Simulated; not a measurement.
# Geometry relaxation of Sr$_{8}$Ti$_{7}$O$_{24}$ (part 1 of 2)

- system: Sr$_{8}$Ti$_{7}$O$_{24}$ (defect cell, 39 atoms in the cell)
- method: DFT, PBEsol, PAW, plane waves

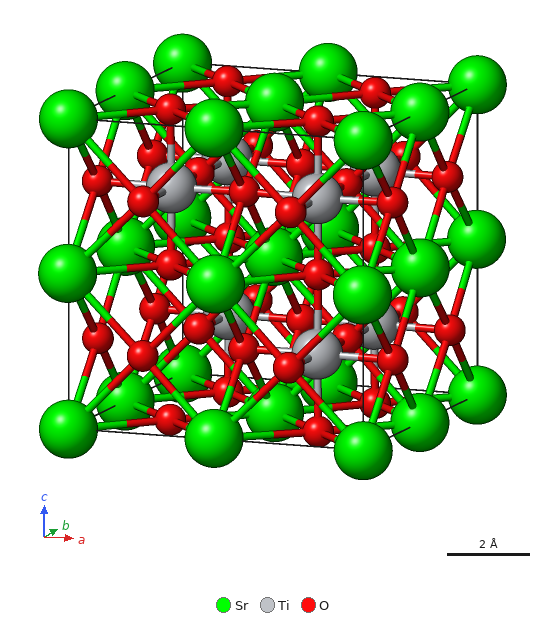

Figure 1. The input geometry (ball-and-stick view of the cell of the calculation, seen slightly off an axis). An atom can appear more than once, as a periodic image.

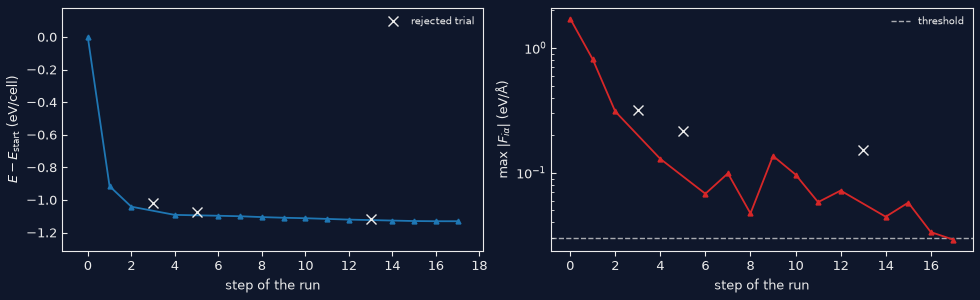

Figure 2. Progress of the relaxation, step by step (the first geometry is step 0 here and step 1 in the log).

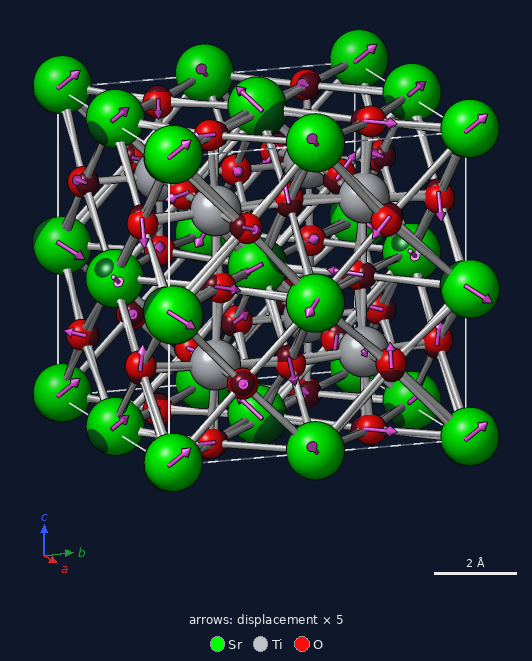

Figure 3. Start (faint) and end (solid) with the displacements as pink arrows, magnified 5 times (ball-and-stick view of the cell of the calculation, seen slightly off an axis). O23 moves most: 0.20 Å. By element the largest moves are O 0.20 Å, Sr 0.20 Å, Ti 0.05 Å. The cell doesn't change. Among the contacts that change: Sr2–O23 2.730 → 3.087 Å, Sr7–O22 2.727 → 3.083 Å, Sr8–O31 2.756 → 3.064 Å, Sr1–O27 2.778 → 3.067 Å. Among the angles that change: Sr3–O38–Sr7 88.4° → 99.1°, Ti11–O31–Ti15 178.9° → 169.2°, Sr5–O30–Sr7 89.5° → 99.1°. Over 17 geometry steps the energy falls by 1.130 eV per cell of the calculation. Largest force component: 1.7 eV/Å at the start, 0.029 eV/Å at the end. The line search rejected the trial steps at points 3, 5, 13 (counted from 0) and went back. (Atoms are counted from 1 in the order of the input.)

The input that produced these results follows, with the program's output.

The input:
```yaml
crystal:
  lattice:
    - [7.782821, 0.000000, 0.000000]
    - [0.000000, 7.782821, 0.000000]
    - [0.000000, 0.000000, 7.782821]
  atoms:
    - { symbol: Sr, position: [0.999859, 0.999147, 0.998128] }
    - { symbol: Sr, position: [0.997640, 0.997612, 0.500216] }
    - { symbol: Sr, position: [0.998292, 0.499653, 0.999192] }
    - { symbol: Sr, position: [0.998688, 0.501800, 0.496940] }
    - { symbol: Sr, position: [0.494946, 0.995852, 0.003391] }
    - { symbol: Sr, position: [0.498566, 0.998874, 0.500352] }
    - { symbol: Sr, position: [0.504977, 0.500061, 0.996751] }
    - { symbol: Sr, position: [0.500634, 0.501718, 0.499197] }
    - { symbol: Ti, position: [0.250846, 0.253859, 0.748020] }
    - { symbol: Ti, position: [0.251793, 0.754353, 0.250495] }
    - { symbol: Ti, position: [0.247160, 0.751629, 0.749566] }
    - { symbol: Ti, position: [0.746795, 0.250606, 0.247601] }
    - { symbol: Ti, position: [0.748175, 0.249717, 0.748693] }
    - { symbol: Ti, position: [0.746403, 0.747967, 0.254597] }
    - { symbol: Ti, position: [0.752053, 0.746822, 0.748467] }
    - { symbol: O, position: [0.250310, 0.243853, 0.002199] }
    - { symbol: O, position: [0.250465, 0.248925, 0.500790] }
    - { symbol: O, position: [0.250559, 0.747232, 0.002198] }
    - { symbol: O, position: [0.254165, 0.748828, 0.498487] }
    - { symbol: O, position: [0.749587, 0.250390, 0.997268] }
    - { symbol: O, position: [0.750764, 0.248445, 0.504254] }
    - { symbol: O, position: [0.748615, 0.751904, 0.999091] }
    - { symbol: O, position: [0.748420, 0.750847, 0.498118] }
    - { symbol: O, position: [0.004100, 0.246549, 0.246936] }
    - { symbol: O, position: [0.002418, 0.248441, 0.753349] }
    - { symbol: O, position: [0.003536, 0.748662, 0.252157] }
    - { symbol: O, position: [0.996378, 0.746459, 0.746010] }
    - { symbol: O, position: [0.498303, 0.249766, 0.246795] }
    - { symbol: O, position: [0.499232, 0.252212, 0.752814] }
    - { symbol: O, position: [0.499333, 0.753443, 0.250296] }
    - { symbol: O, position: [0.500125, 0.750852, 0.750809] }
    - { symbol: O, position: [0.250399, 0.002047, 0.250995] }
    - { symbol: O, position: [0.253096, 0.998911, 0.749272] }
    - { symbol: O, position: [0.249238, 0.497755, 0.250080] }
    - { symbol: O, position: [0.247469, 0.501856, 0.750945] }
    - { symbol: O, position: [0.747784, 0.996987, 0.248482] }
    - { symbol: O, position: [0.752943, 0.000822, 0.748916] }
    - { symbol: O, position: [0.752250, 0.496886, 0.251436] }
    - { symbol: O, position: [0.750472, 0.497809, 0.750549] }
  symmetry: { detect: false }
kpoints:
  mp_grid: { grid: [1, 1, 1], shift: [0.25, 0.25, 0.25] }
hamiltonian:
  xc: pbesol
scf:
  occupations: { method: fermi_dirac, width: 0.01 }
relax:
  f_tol: 0.03
  max_steps: 80
  escape_saddle: false
  adjacent_minimum: "off"
output:
  forces: true
  eigenvalues: true
  populations: true
```

Launched with:
```bash
dft run in.yaml --threads 5 --pin off --max-ram 61750MiB --runs-dir r --events-out ev --progress --plain --backend cuda --devices 0, --max-vram 37GiB
```

Log:
```
Pseudopotentials: kind: paw
Functional definition: PBEsol
  exchange = pbesol_x
  correlation = pbesol_c
Crystal: 39 atoms, lattice volume = 471.423 Å³
Basis set: ecut = 420 eV, 9171 PW (Γ), exchange–correlation on 108×108×108 points (8 copies of the dense FFT grid, shifted against one another)
Bands: 193, of which v1, the nominal top of the filled ones, is band 154 counted from 1 (153 counted from 0)
Symmetry: 1 space group operations
k-points: 1
Non-local potential: Sr, projectors of the file, l = 0: 3, l = 1: 2, l = 2: 2
Non-local potential: Ti, projectors of the file, l = 0: 3, l = 1: 2, l = 2: 3, l = 3: 1
Non-local potential: O, projectors of the file, l = 0: 2, l = 1: 2, l = 2: 1
PAW form: soft (Blöchl's): semilocal exchange-correlation on the pseudo side does not see the compensation charge
PAW frozen core: Sr, regenerated for the run's functional, and the local potential with it (the file was generated under x = pbe(κ = 0.804, μ = 0.2195149727645171), c = pbe(β = 0.06672455060314922))
PAW frozen core: Ti, regenerated for the run's functional, and the local potential with it (the file was generated under x = pbe(κ = 0.804, μ = 0.2195149727645171), c = pbe(β = 0.06672455060314922))
PAW frozen core: O, regenerated for the run's functional, and the local potential with it (the file was generated under x = pbe(κ = 0.804, μ = 0.2195149727645171), c = pbe(β = 0.06672455060314922))
PAW one-centre angular grid: Sr, 110 points (default); XC on 64 Gauss nodes
PAW one-centre angular grid: Ti, 590 points (default); XC on 64 Gauss nodes
PAW one-centre angular grid: O, 110 points (default); XC on 64 Gauss nodes
Initial density: superposition of atomic densities (neutral atoms: chi_scale 0, normalization atom), corrected by the library's trained network
Initial wavefunctions: pseudopotential atomic-orbital guess
Functional: x = pbesol(κ = 0.804, μ = 0.12345679012345678), c = pbesol(β = 0.046)
SCF iter   1: F=—  HF=-58768.113361 eV  |F-HF|=—  |Δ(HF+E_count)|=         —  Δρ=2.95e-2  dr2=3.99e0  ethr=1.77e-3  ⟨swp⟩=8.0  Hψ=891  notcnv=0  defer=8
preconditioner: auto → Resta (q_TF=auto, 2.541 Å⁻¹)  ε∞=5.8  [insulator: Δε(μ)=0.181 eV  Ē_g=12.044 eV  σ=0.010 eV  W_gap=1.00  n_scr=122 (ndim 8)  ℏωp=26.3 eV  f_vac=0.001  D(μ)=0.05/eV (n_scr^D=0)  ε∞_Penn≈5.8]
SCF iter   2: F=—  HF=-58767.492482 eV  |F-HF|=—  |Δ(HF+E_count)|=   6.21e-1  Δρ=1.09e-2  dr2=4.80e-1  ethr=1.29e-3  ⟨swp⟩=2.0  Hψ=240  notcnv=0  defer=31
preconditioner: auto → Kerker (q_TF=auto, 2.541 Å⁻¹)  [metal: Δε(μ)=0.019 eV  Ē_g=12.080 eV  σ=0.010 eV  W_gap=0.43  n_scr=122 (ndim 8)  ℏωp=26.3 eV  f_vac=0.001  D(μ)=98.79/eV (n_scr^D=1862)]
SCF iter   3: F=—  HF=-58767.436321 eV  |F-HF|=—  |Δ(HF+E_count)|=   5.62e-2  Δρ=8.88e-3  dr2=3.83e-1  ethr=1.56e-4  ⟨swp⟩=2.0  Hψ=168  notcnv=0  defer=31
SCF iter   4: F=—  HF=-58767.415784 eV  |F-HF|=—  |Δ(HF+E_count)|=   2.05e-2  Δρ=8.82e-3  dr2=1.84e-1  ethr=1.24e-4  ⟨swp⟩=2.0  Hψ=168  notcnv=0  defer=31
SCF iter   5: F=—  HF=-58767.407215 eV  |F-HF|=—  |Δ(HF+E_count)|=   8.57e-3  Δρ=6.26e-3  dr2=1.48e-1  ethr=5.96e-5  ⟨swp⟩=1.0  Hψ=162  notcnv=0  defer=31
SCF iter   6: F=—  HF=-58767.401636 eV  |F-HF|=—  |Δ(HF+E_count)|=   5.58e-3  Δρ=4.94e-3  dr2=9.35e-2  ethr=4.82e-5  ⟨swp⟩=1.0  Hψ=162  notcnv=0  defer=31
SCF iter   7: F=—  HF=-58767.397411 eV  |F-HF|=—  |Δ(HF+E_count)|=   4.22e-3  Δρ=4.03e-3  dr2=5.32e-2  ethr=3.04e-5  ⟨swp⟩=2.0  Hψ=168  notcnv=0  defer=31
SCF iter   8: F=—  HF=-58767.394542 eV  |F-HF|=—  |Δ(HF+E_count)|=   2.87e-3  Δρ=1.53e-3  dr2=5.58e-3  ethr=1.73e-5  ⟨swp⟩=2.0  Hψ=168  notcnv=0  defer=31
SCF iter   9: F=—  HF=-58767.392856 eV  |F-HF|=—  |Δ(HF+E_count)|=   1.69e-3  Δρ=9.06e-4  dr2=2.81e-3  ethr=1.81e-6  ⟨swp⟩=1.0  Hψ=193  notcnv=0  defer=31
SCF iter  10: F=—  HF=-58767.392722 eV  |F-HF|=—  |Δ(HF+E_count)|=   1.34e-4  Δρ=6.07e-4  dr2=1.22e-3  ethr=9.12e-7  ⟨swp⟩=1.0  Hψ=162  notcnv=0  defer=31
SCF iter  11: F=—  HF=-58767.392654 eV  |F-HF|=—  |Δ(HF+E_count)|=   6.83e-5  Δρ=1.91e-4  dr2=1.44e-4  ethr=3.95e-7  ⟨swp⟩=1.0  Hψ=162  notcnv=0  defer=31
SCF iter  12: F=—  HF=-58767.392651 eV  |F-HF|=—  |Δ(HF+E_count)|=   2.62e-6  Δρ=9.75e-5  dr2=3.85e-5  ethr=4.68e-8  ⟨swp⟩=1.0  Hψ=162  notcnv=0  defer=31
SCF iter  13: F=-58767.392638 eV  HF=-58767.392653 eV  |F-HF|=1.55e-5  |Δ(HF+E_count)|=   2.33e-6  Δρ=8.06e-5  dr2=2.16e-5  ethr=7.31e-9  ⟨swp⟩=15.0  Hψ=1126  notcnv=0
SCF 1 converged in 13 iterations: F = -58767.392638 eV  dr2 = 2.16e-5
  greatest PAW one-centre occupation: 0.999 electrons in one spin orbital (limit 2), on the Ti atom at site 12 (counted from 0), in its partial waves of l = 0
relax step   1: F+E_penalty+E_count = -58767.39263777 eV  Δ(F+E_penalty+E_count) = +0.000e0 eV  max|allowed force component| = 1.722e0 eV/Å  Δτ_max = 0.0000 Å  (13 SCF iters, dr2 threshold 2.25e-5 eV, accepted)
Initial density: handed on by an earlier stage of this run
Initial wavefunctions: those handed on with the density
SCF iter   1: F=—  HF=-58775.029000 eV  |F-HF|=—  |Δ(HF+E_count)|=         —  Δρ=6.69e-2  dr2=5.40e1  ethr=3.10e-3  ⟨swp⟩=5.0  Hψ=433  notcnv=0  defer=31
preconditioner: auto → Resta (q_TF=auto, 2.541 Å⁻¹)  ε∞=5.5  [insulator: Δε(μ)=0.051 eV  Ē_g=12.443 eV  σ=0.010 eV  W_gap=0.85  n_scr=122 (ndim 8)  ℏωp=26.3 eV  f_vac=0.002  D(μ)=27.14/eV (n_scr^D=250)  ε∞_Penn≈5.5]
SCF iter   2: F=—  HF=-58769.546766 eV  |F-HF|=—  |Δ(HF+E_count)|=    5.48e0  Δρ=4.60e-2  dr2=9.41e0  ethr=3.10e-3  ⟨swp⟩=3.0  Hψ=332  notcnv=0  defer=31
SCF iter   3: F=—  HF=-58768.828746 eV  |F-HF|=—  |Δ(HF+E_count)|=   7.18e-1  Δρ=3.89e-2  dr2=1.83e1  ethr=3.05e-3  ⟨swp⟩=2.0  Hψ=230  notcnv=0  defer=31
SCF iter   4: F=—  HF=-58768.585040 eV  |F-HF|=—  |Δ(HF+E_count)|=   2.44e-1  Δρ=2.68e-2  dr2=4.14e0  ethr=3.05e-3  ⟨swp⟩=2.0  Hψ=168  notcnv=0  defer=31
SCF iter   5: F=—  HF=-58768.397716 eV  |F-HF|=—  |Δ(HF+E_count)|=   1.87e-1  Δρ=1.72e-2  dr2=1.97e0  ethr=1.34e-3  ⟨swp⟩=1.0  Hψ=222  notcnv=0  defer=31
relax step   2: F+E_penalty+E_count = -58768.30793356 eV  Δ(F+E_penalty+E_count) = -9.153e-1 eV  max|allowed force component| = 8.135e-1 eV/Å  Δτ_max = 0.1952 Å  (16 SCF iters, dr2 threshold 1.00e-4 eV, accepted)
preconditioner: auto → Kerker (q_TF=auto, 2.541 Å⁻¹)  [metal: Δε(μ)=0.022 eV  Ē_g=12.293 eV  σ=0.010 eV  W_gap=0.49  n_scr=122 (ndim 8)  ℏωp=26.3 eV  f_vac=0.003  D(μ)=76.45/eV (n_scr^D=1308)]
preconditioner: auto → Resta (q_TF=auto, 2.541 Å⁻¹)  ε∞=5.6  [insulator: Δε(μ)=0.188 eV  Ē_g=12.300 eV  σ=0.010 eV  W_gap=1.00  n_scr=122 (ndim 8)  ℏωp=26.3 eV  f_vac=0.003  D(μ)=0.03/eV (n_scr^D=0)  ε∞_Penn≈5.6]
relax step   3: F+E_penalty+E_count = -58768.43370501 eV  Δ(F+E_penalty+E_count) = -1.258e-1 eV  max|allowed force component| = 3.104e-1 eV/Å  Δτ_max = 0.0523 Å  (14 SCF iters, dr2 threshold 4.14e-5 eV, accepted)
preconditioner: auto → Resta (q_TF=auto, 2.541 Å⁻¹)  ε∞=5.6  [insulator: Δε(μ)=0.025 eV  Ē_g=12.300 eV  σ=0.010 eV  W_gap=0.56  n_scr=122 (ndim 8)  ℏωp=26.3 eV  f_vac=0.003  D(μ)=78.05/eV (n_scr^D=1308)  ε∞_Penn≈5.6]
relax step   4: F+E_penalty+E_count = -58768.40979993 eV  Δ(F+E_penalty+E_count) = +2.391e-2 eV  max|allowed force component| = 3.158e-1 eV/Å  Δτ_max = 0.1247 Å  (10 SCF iters, dr2 threshold 1.40e-5 eV, rejected (line search))
preconditioner: auto → Resta (q_TF=auto, 2.541 Å⁻¹)  ε∞=5.5  [insulator: Δε(μ)=0.035 eV  Ē_g=12.317 eV  σ=0.010 eV  W_gap=0.70  n_scr=122 (ndim 8)  ℏωp=26.3 eV  f_vac=0.003  D(μ)=55.17/eV (n_scr^D=750)  ε∞_Penn≈5.5]
relax step   5: F+E_penalty+E_count = -58768.48402510 eV  Δ(F+E_penalty+E_count) = -5.032e-2 eV  max|allowed force component| = 1.294e-1 eV/Å  Δτ_max = 0.0444 Å  (12 SCF iters, accepted)
preconditioner: auto → Resta (q_TF=auto, 2.541 Å⁻¹)  ε∞=5.6  [insulator: Δε(μ)=0.042 eV  Ē_g=12.305 eV  σ=0.010 eV  W_gap=0.78  n_scr=122 (ndim 8)  ℏωp=26.3 eV  f_vac=0.003  D(μ)=41.68/eV (n_scr^D=484)  ε∞_Penn≈5.6]
relax step   6: F+E_penalty+E_count = -58768.46553141 eV  Δ(F+E_penalty+E_count) = +1.849e-2 eV  max|allowed force component| = 2.183e-1 eV/Å  Δτ_max = 0.1000 Å  (10 SCF iters, dr2 threshold 2.44e-6 eV, rejected (line search))
preconditioner: auto → Kerker (q_TF=auto, 2.541 Å⁻¹)  [metal: Δε(μ)=0.012 eV  Ē_g=12.305 eV  σ=0.010 eV  W_gap=0.29  n_scr=122 (ndim 8)  ℏωp=26.3 eV  f_vac=0.003  D(μ)=94.82/eV (n_scr^D=1742)]
preconditioner: auto → Resta (q_TF=auto, 2.541 Å⁻¹)  ε∞=5.6  [insulator: Δε(μ)=0.037 eV  Ē_g=12.302 eV  σ=0.010 eV  W_gap=0.73  n_scr=122 (ndim 8)  ℏωp=26.3 eV  f_vac=0.003  D(μ)=53.27/eV (n_scr^D=738)  ε∞_Penn≈5.6]
relax step   7: F+E_penalty+E_count = -58768.48931792 eV  Δ(F+E_penalty+E_count) = -5.293e-3 eV  max|allowed force component| = 6.797e-2 eV/Å  Δτ_max = 0.0500 Å  (10 SCF iters, accepted)
preconditioner: auto → Kerker (q_TF=auto, 2.541 Å⁻¹)  [metal: Δε(μ)=0.009 eV  Ē_g=12.298 eV  σ=0.010 eV  W_gap=0.23  n_scr=122 (ndim 8)  ℏωp=26.3 eV  f_vac=0.003  D(μ)=95.91/eV (n_scr^D=1790)]
preconditioner: auto → Resta (q_TF=auto, 2.541 Å⁻¹)  ε∞=5.6  [insulator: Δε(μ)=0.040 eV  Ē_g=12.295 eV  σ=0.010 eV  W_gap=0.76  n_scr=122 (ndim 8)  ℏωp=26.3 eV  f_vac=0.003  D(μ)=45.63/eV (n_scr^D=586)  ε∞_Penn≈5.6]
relax step   8: F+E_penalty+E_count = -58768.49239843 eV  Δ(F+E_penalty+E_count) = -3.081e-3 eV  max|allowed force component| = 9.907e-2 eV/Å  Δτ_max = 0.0500 Å  (11 SCF iters, accepted)
preconditioner: auto → Resta (q_TF=auto, 2.541 Å⁻¹)  ε∞=5.6  [insulator: Δε(μ)=0.031 eV  Ē_g=12.291 eV  σ=0.010 eV  W_gap=0.65  n_scr=122 (ndim 8)  ℏωp=26.3 eV  f_vac=0.003  D(μ)=62.23/eV (n_scr^D=924)  ε∞_Penn≈5.6]
relax step   9: F+E_penalty+E_count = -58768.49752579 eV  Δ(F+E_penalty+E_count) = -5.127e-3 eV  max|allowed force component| = 4.729e-2 eV/Å  Δτ_max = 0.0182 Å  (9 SCF iters, dr2 threshold 2.71e-6 eV, accepted)
preconditioner: auto → Resta (q_TF=auto, 2.541 Å⁻¹)  ε∞=5.6  [insulator: Δε(μ)=0.034 eV  Ē_g=12.287 eV  σ=0.010 eV  W_gap=0.69  n_scr=122 (ndim 8)  ℏωp=26.3 eV  f_vac=0.003  D(μ)=56.02/eV (n_scr^D=750)  ε∞_Penn≈5.6]
relax step  10: F+E_penalty+E_count = -58768.50151972 eV  Δ(F+E_penalty+E_count) = -3.994e-3 eV  max|allowed force component| = 1.366e-1 eV/Å  Δτ_max = 0.0713 Å  (11 SCF iters, accepted)
preconditioner: auto → Kerker (q_TF=auto, 2.541 Å⁻¹)  [metal: Δε(μ)=0.016 eV  Ē_g=12.270 eV  σ=0.010 eV  W_gap=0.39  n_scr=122 (ndim 8)  ℏωp=26.3 eV  f_vac=0.003  D(μ)=87.97/eV (n_scr^D=1550)]
preconditioner: auto → Resta (q_TF=auto, 2.541 Å⁻¹)  ε∞=5.6  [insulator: Δε(μ)=0.025 eV  Ē_g=12.269 eV  σ=0.010 eV  W_gap=0.55  n_scr=122 (ndim 8)  ℏωp=26.3 eV  f_vac=0.003  D(μ)=72.94/eV (n_scr^D=1188)  ε∞_Penn≈5.6]
relax step  11: F+E_penalty+E_count = -58768.50445162 eV  Δ(F+E_penalty+E_count) = -2.932e-3 eV  max|allowed force component| = 9.685e-2 eV/Å  Δτ_max = 0.0383 Å  (9 SCF iters, dr2 threshold 4.25e-6 eV, accepted)
preconditioner: auto → Resta (q_TF=auto, 2.541 Å⁻¹)  ε∞=5.6  [insulator: Δε(μ)=0.035 eV  Ē_g=12.274 eV  σ=0.010 eV  W_gap=0.70  n_scr=122 (ndim 8)  ℏωp=26.3 eV  f_vac=0.003  D(μ)=55.44/eV (n_scr^D=750)  ε∞_Penn≈5.6]
relax step  12: F+E_penalty+E_count = -58768.50863974 eV  Δ(F+E_penalty+E_count) = -4.188e-3 eV  max|allowed force component| = 5.822e-2 eV/Å  Δτ_max = 0.0725 Å  (10 SCF iters, dr2 threshold 4.72e-6 eV, accepted)
preconditioner: auto → Resta (q_TF=auto, 2.541 Å⁻¹)  ε∞=5.6  [insulator: Δε(μ)=0.025 eV  Ē_g=12.271 eV  σ=0.010 eV  W_gap=0.55  n_scr=122 (ndim 8)  ℏωp=26.3 eV  f_vac=0.003  D(μ)=71.99/eV (n_scr^D=1188)  ε∞_Penn≈5.6]
relax step  13: F+E_penalty+E_count = -58768.51291124 eV  Δ(F+E_penalty+E_count) = -4.271e-3 eV  max|allowed force component| = 7.209e-2 eV/Å  Δτ_max = 0.1173 Å  (10 SCF iters, dr2 threshold 1.22e-6 eV, accepted)
preconditioner: auto → Resta (q_TF=auto, 2.541 Å⁻¹)  ε∞=5.6  [insulator: Δε(μ)=0.050 eV  Ē_g=12.258 eV  σ=0.010 eV  W_gap=0.84  n_scr=122 (ndim 8)  ℏωp=26.3 eV  f_vac=0.003  D(μ)=34.69/eV (n_scr^D=388)  ε∞_Penn≈5.6]
```

Run time: the PBEsol relaxation behind this (39 atoms in its input) took 73 s of wall time on one NVIDIA H100 GPU, with 5 threads of AMD EPYC 7R13. The host was shared, so the time is rough. The program was a development build.
